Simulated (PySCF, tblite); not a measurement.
# C5H10O: protonation, NMR shifts, part 3 of 3

tblite 0.8.0 and PySCF 2.14.0. Atoms count from 0. Earlier steps stand in the parts before.

## Step 15: NMR shifts: GIAO PBE0/pcSseg-1

What the job is given:

```
{"job": {"kind": "nmr", "xc": "PBE0", "basis": "pcSseg-1", "pop": false}, "charge": 0, "multiplicity": 1}
C      2.199743    -0.452133    -0.016608
C      1.296804     0.659989     0.494452
C     -0.048991     0.666422    -0.175539
O     -1.076176     1.410134     0.447688
C     -1.222922     0.002825     0.399059
C     -2.350708    -0.529036    -0.433119
H      2.365087    -0.369591    -1.102721
H      3.185798    -0.422458     0.469709
H      1.761123    -1.443902     0.175867
H      1.773276     1.641853     0.330832
H      1.142404     0.572030     1.582092
H     -0.023288     0.768213    -1.272458
H     -1.082714    -0.489644     1.373831
H     -2.390838    -0.018578    -1.406135
H     -3.313991    -0.368055     0.075191
H     -2.235207    -1.610196    -0.605832
```

Method: GIAO PBE0/pcSseg-1 NMR shielding, non-relativistic, gas phase.

Standard output:

```text
coarse grid: 12720 points
cycle   1  E = -271.2669607800  dE =  6.763e-01  |g| = 6.001e-01  |ddm| = 3.362e+00
cycle   2  E = -271.1857437654  dE =  8.122e-02  |g| = 9.090e-01  |ddm| = 1.276e+00
cycle   3  E = -271.3404278052  dE = -1.547e-01  |g| = 1.166e-01  |ddm| = 8.509e-01
cycle   4  E = -271.3430971210  dE = -2.669e-03  |g| = 3.362e-02  |ddm| = 1.002e-01
cycle   5  E = -271.3433587214  dE = -2.616e-04  |g| = 4.287e-03  |ddm| = 2.985e-02
cycle   6  E = -271.3433621075  dE = -3.386e-06  |g| = 1.716e-03  |ddm| = 4.802e-03
final grid: 120968 points
cycle   7  E = -271.3909431708  dE = -2.908e-05  |g| = 1.181e-02  |ddm| = 2.818e-02
cycle   8  E = -271.3909031656  dE =  4.001e-05  |g| = 1.883e-02  |ddm| = 2.085e-02
cycle   9  E = -271.3909711059  dE = -6.794e-05  |g| = 1.778e-03  |ddm| = 1.365e-02
cycle  10  E = -271.3909717765  dE = -6.707e-07  |g| = 1.496e-04  |ddm| = 1.456e-03
cycle  11  E = -271.3909717814  dE = -4.858e-09  |g| = 5.203e-05  |ddm| = 1.962e-04
cycle  12  E = -271.3909717820  dE = -5.721e-10  |g| = 1.938e-05  |ddm| = 6.418e-05
converged SCF energy = -271.3909717820

GIAO shielding tensors (ppm)
atom      isotropic    diamagn.    paramagn.     s11        s22        s33       span
  0 C      172.807     247.140     -74.333    163.920    168.807    185.694     21.774
  1 C      155.441     246.812     -91.371    138.285    154.828    173.210     34.925
  2 C      125.372     250.560    -125.188     80.422    125.295    170.399     89.977
  3 O      285.423     398.897    -113.474    122.541    329.809    403.920    281.379
  4 C      131.667     252.533    -120.866     88.616    132.027    174.359     85.742
  5 C      164.819     246.787     -81.967    146.899    159.647    187.913     41.014
  6 H       30.315      29.529       0.786     26.337     28.352     36.255      9.918
  7 H       30.161      27.597       2.564     25.678     27.162     37.644     11.966
  8 H       30.438      30.434       0.004     25.833     29.472     36.009     10.175
  9 H       29.347      29.698      -0.352     24.441     28.646     34.954     10.514
 10 H       30.558      31.167      -0.610     25.960     29.927     35.785      9.825
 11 H       29.238      32.434      -3.197     23.010     29.328     35.376     12.366
 12 H       29.095      32.302      -3.207     23.056     28.532     35.696     12.640
 13 H       30.661      29.467       1.194     26.005     28.945     37.034     11.029
 14 H       29.584      27.272       2.312     25.413     27.140     36.199     10.786
 15 H       29.941      29.067       0.875     25.700     27.723     36.402     10.702
```

Run time: 24 s. Hardware: 1 thread of Arm Neoverse N1, shared host; peak memory 0.71 GiB.

The references, computed at this level on geometries of the same kind, shield at (ppm): ¹H TMS 31.27, ¹³C TMS 184.4, ¹⁷O H2O 334.6. Their shielding less the atom's gives the shift. The references are single molecules in the gas phase, so shifts against H2O, NH3, PH3, H3PO4 or CFCl3 are not on the usual liquid scales and can be off by tens of ppm. Atoms listed in one row are averaged.

```
        atoms                         environment  σ (ppm)  δ (ppm)  δ scaled to CDCl3
           C2                 epoxide ring carbon    125.4     59.0               56.8
           C4                 epoxide ring carbon    131.7     52.7               50.7
           C1                             sp3 CH2    155.4     29.0               27.6
           C5                       methyl carbon    164.8     19.6               18.5
           C0                       methyl carbon    172.8     11.6               10.8
          H12  hydrogen on an epoxide ring carbon    29.09     2.17               2.27
          H11  hydrogen on an epoxide ring carbon    29.24     2.03               2.14
           H9              hydrogen on an sp3 CH2    29.35     1.92               2.04
H13, H14, H15         hydrogen on a methyl carbon    30.06     1.20               1.36
   H6, H7, H8         hydrogen on a methyl carbon    30.30     0.96               1.13
          H10              hydrogen on an sp3 CH2    30.56     0.71               0.89
           O3                        ether oxygen    285.4     49.1                  –
```

The scaled column applies a straight-line fit of computed shieldings to shifts measured in CDCl3 (root-mean-square error 0.21 ppm for H, 2.0 ppm for C).

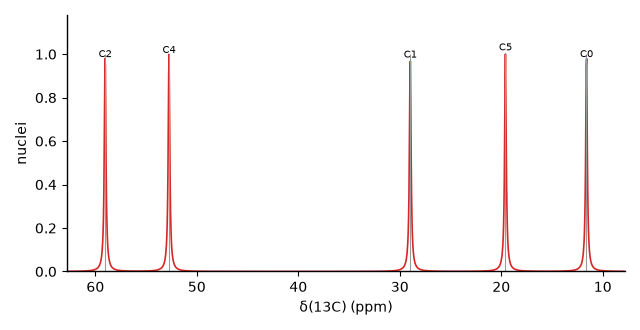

¹³C lines at the computed shifts, without couplings. Lines are broadened to a width of 0.19 ppm (Lorentzian).

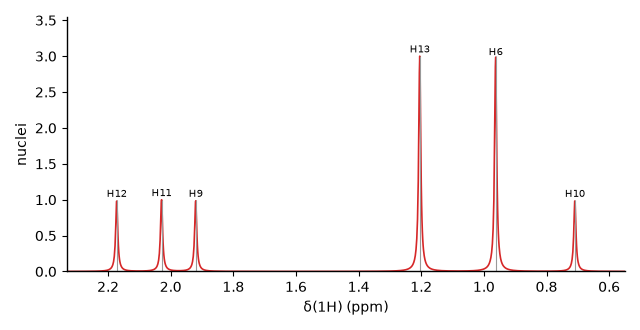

¹H lines at the computed shifts, without couplings. Lines are broadened to a width of 0.01 ppm (Lorentzian).

Ring of atoms C2, O3, C4: NICS(0) -47.0, NICS(1) -6.5, NICS(1)zz -20.5 ppm (means of both faces).

In rings of three or four atoms NICS is ruled by the nearby σ bonds, so it says little on aromaticity.

## Step 16: NMR shifts (C₅H₁₁O+): GIAO PBE0/pcSseg-1

What the job is given:

```
{"job": {"kind": "nmr", "xc": "PBE0", "basis": "pcSseg-1", "pop": false}, "charge": 1, "multiplicity": 1}
C      2.184564    -0.472929     0.000486
C      1.312757     0.683066     0.488666
C     -0.008167     0.642180    -0.196213
O     -1.082445     1.495587     0.477744
C     -1.190647    -0.019102     0.352308
C     -2.313734    -0.535162    -0.470120
H      2.370766    -0.417484    -1.082346
H      3.159185    -0.435213     0.505022
H      1.732360    -1.450571     0.224859
H      1.794845     1.648103     0.267932
H      1.161944     0.630125     1.578069
H     -0.013223     0.821031    -1.279364
H     -1.094196    -0.415566     1.369319
H     -2.368485    -0.059635    -1.460781
H     -3.273281    -0.429536     0.055979
H     -2.144479    -1.612921    -0.625695
H     -1.653481     1.956132    -0.168560
```

Method: GIAO PBE0/pcSseg-1 NMR shielding, non-relativistic, gas phase.

Standard output:

```text
coarse grid: 13336 points
cycle   1  E = -271.6153067401  dE =  8.831e-01  |g| = 4.683e-01  |ddm| = 3.394e+00
cycle   2  E = -271.6067401294  dE =  8.567e-03  |g| = 5.238e-01  |ddm| = 8.933e-01
cycle   3  E = -271.6627782848  dE = -5.604e-02  |g| = 9.484e-02  |ddm| = 4.024e-01
cycle   4  E = -271.6641661596  dE = -1.388e-03  |g| = 4.319e-02  |ddm| = 8.188e-02
cycle   5  E = -271.6645287650  dE = -3.626e-04  |g| = 6.136e-03  |ddm| = 3.106e-02
cycle   6  E = -271.6645361358  dE = -7.371e-06  |g| = 1.625e-03  |ddm| = 6.474e-03
final grid: 126344 points
cycle   7  E = -271.7115234330  dE = -3.790e-05  |g| = 1.202e-02  |ddm| = 3.559e-02
cycle   8  E = -271.7114773530  dE =  4.608e-05  |g| = 1.987e-02  |ddm| = 1.934e-02
cycle   9  E = -271.7115527265  dE = -7.537e-05  |g| = 1.805e-03  |ddm| = 1.198e-02
cycle  10  E = -271.7115534213  dE = -6.948e-07  |g| = 1.815e-04  |ddm| = 1.293e-03
cycle  11  E = -271.7115534281  dE = -6.771e-09  |g| = 5.174e-05  |ddm| = 1.880e-04
cycle  12  E = -271.7115534286  dE = -5.690e-10  |g| = 1.933e-05  |ddm| = 5.985e-05
converged SCF energy = -271.7115534286

GIAO shielding tensors (ppm)
atom      isotropic    diamagn.    paramagn.     s11        s22        s33       span
  0 C      177.014     247.552     -70.538    169.621    174.422    187.000     17.379
  1 C      157.042     247.644     -90.603    141.103    158.364    171.657     30.555
  2 C       89.253     256.352    -167.100     20.013    116.969    130.775    110.762
  3 O      294.307     395.556    -101.249    200.284    257.885    424.753    224.469
  4 C       93.702     256.964    -163.262     30.132    110.517    140.457    110.324
  5 C      165.892     247.969     -82.077    148.808    160.983    187.885     39.077
  6 H       29.959      28.866       1.093     25.501     27.708     36.667     11.167
  7 H       29.211      26.388       2.823     24.554     25.911     37.167     12.613
  8 H       30.242      30.022       0.220     25.177     29.029     36.520     11.343
  9 H       28.472      28.548      -0.076     23.512     27.359     34.545     11.033
 10 H       29.538      30.291      -0.753     24.494     29.106     35.013     10.519
 11 H       26.704      33.191      -6.487     22.509     27.364     30.239      7.729
 12 H       26.530      31.246      -4.717     22.375     26.162     31.053      8.678
 13 H       29.935      29.241       0.694     25.321     28.154     36.331     11.011
 14 H       28.474      25.935       2.539     24.089     25.787     35.544     11.455
 15 H       28.519      27.639       0.881     24.231     25.791     35.536     11.304
 16 H       28.715      31.415      -2.700     19.926     21.849     44.370     24.444
```

Run time: 27 s. Hardware: 1 thread of Arm Neoverse N1, shared host; peak memory 0.76 GiB.

Shifts follow as δ = σ(reference) − σ, with reference shieldings (ppm) from runs at the same level and on the same kind of geometry: ¹H TMS 31.27, ¹³C TMS 184.4, ¹⁷O H2O 334.6. The references are single molecules in the gas phase, so shifts against H2O, NH3, PH3, H3PO4 or CFCl3 are not on the usual liquid scales and can be off by tens of ppm. Atoms listed in one row are averaged.

```
        atoms                            environment  σ (ppm)  δ (ppm)
           C2             carbon bonded to 2 C, O, H     89.3     95.2
           C4             carbon bonded to 2 C, O, H     93.7     90.7
           C1              carbon bonded to 2 C, 2 H    157.0     27.4
           C5                carbon bonded to C, 3 H    165.9     18.5
           C0                carbon bonded to C, 3 H    177.0      7.4
          H12  hydrogen on a carbon bonded to 2 C, O    26.53     4.74
          H11  hydrogen on a carbon bonded to 2 C, O    26.70     4.56
           H9     hydrogen on a carbon bonded to 2 C    28.47     2.80
          H16    hydrogen on an oxygen bonded to 2 C    28.71     2.55
H13, H14, H15       hydrogen on a carbon bonded to C    28.98     2.29
          H10     hydrogen on a carbon bonded to 2 C    29.54     1.73
   H6, H7, H8       hydrogen on a carbon bonded to C    29.80     1.46
           O3                oxygen bonded to 2 C, H    294.3     40.3
```

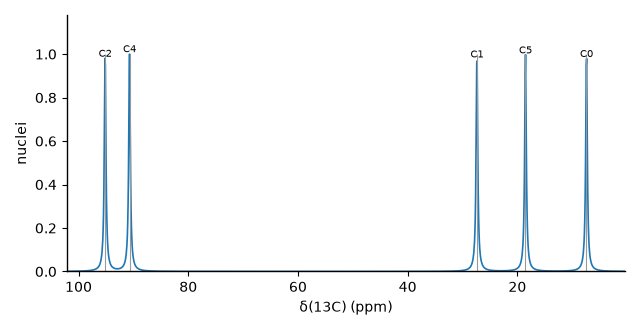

¹³C lines at the computed shifts, without couplings. Lines are broadened to a width of 0.35 ppm (Lorentzian).

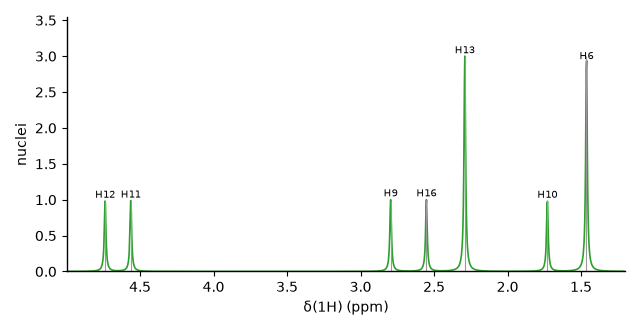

¹H lines at the computed shifts, without couplings. Lines are broadened to a width of 0.01 ppm (Lorentzian).

Ring of atoms C2, O3, C4: NICS(0) -40.6, NICS(1) -5.8, NICS(1)zz -15.7 ppm (means of both faces).

In rings of three or four atoms NICS is ruled by the nearby σ bonds, so it says little on aromaticity.

## Step 17: Spectra of the species

What the job is given:

```
{"job": {"kind": "pa", "geom": {"xc": "PBE0", "basis": "def2-SVP", "d3": "d3bj", "grid": 1}, "level": {"xc": "M06-2X", "basis": "def2-TZVP", "grid": 3, "solvents": ["ethanol", "water"]}, "spectra": true}, "charge": 0, "multiplicity": 1}
C      2.199743    -0.452133    -0.016608
C      1.296804     0.659989     0.494452
C     -0.048991     0.666422    -0.175539
O     -1.076176     1.410134     0.447688
C     -1.222922     0.002825     0.399059
C     -2.350708    -0.529036    -0.433119
H      2.365087    -0.369591    -1.102721
H      3.185798    -0.422458     0.469709
H      1.761123    -1.443902     0.175867
H      1.773276     1.641853     0.330832
H      1.142404     0.572030     1.582092
H     -0.023288     0.768213    -1.272458
H     -1.082714    -0.489644     1.373831
H     -2.390838    -0.018578    -1.406135
H     -3.313991    -0.368055     0.075191
H     -2.235207    -1.610196    -0.605832
```

Standard output:

```text
nmr CC[C@@H]1O[C@H]1C +0: GIAO PBE0/pcSseg-1 NMR shielding, non-relativistic, gas phase
nmr CC[C@@H]1[OH+][C@H]1C +1: GIAO PBE0/pcSseg-1 NMR shielding, non-relativistic, gas phase
```

It took 52 s on 1 thread of Arm Neoverse N1, shared host; peak memory 0.76 GiB.

This step only lists the spectra that were run on the species above.

## Step 18: Summary of results

What follows sums up all 3 parts.

| quantity | value |
| --- | --- |
| strongest single infrared mode (GFN2-xTB) | 2982 cm⁻¹, 69 km/mol |
| zero-point energy (GFN2-xTB) | 87.9 kcal/mol |
| point group | C1 |
| rotational constants (main isotopes) | 7.36, 2.12, 1.81 GHz |
| proton affinity (−ΔH), O3 (M06-2X/def2-TZVP) | 820.6 kJ/mol |
| ¹³C shifts against TMS (PBE0/pcSseg-1) | 59.0, 52.7, 29.0, 19.6, 11.6 ppm |
| ¹H shifts against TMS (PBE0/pcSseg-1, means over atoms taken as alike) | 2.17, 2.03, 1.92, 1.20, 0.96, 0.71 ppm |
| ¹⁷O shifts against H2O (PBE0/pcSseg-1) | 49.1 ppm |

**Reading.** No mode is imaginary among the 42: a minimum at this level. The strongest single mode, at 2982 cm⁻¹, has its largest shares on H12, H9 and H11 (the list is cut at 3 atoms). GFN2-xTB is a fitted tight-binding method: band positions and strengths are rough. Its intensities can rank the bands wrongly. The optimisation took 5 steps and gained 0.048 eV; among the close pairs (by a distance rule), C0–H6 changed most, from 1.088 to 1.102 Å (PBE0/def2-SVP). The proton affinity (−ΔH) at O3 is 820.6 kJ/mol at M06-2X/def2-TZVP; zero-point and thermal terms move it by -22.5 kJ/mol from the electronic value. At PBE0/pcSseg-1: The widest tensor belongs to O3: span 281 ppm, with a paramagnetic part of -113 ppm.
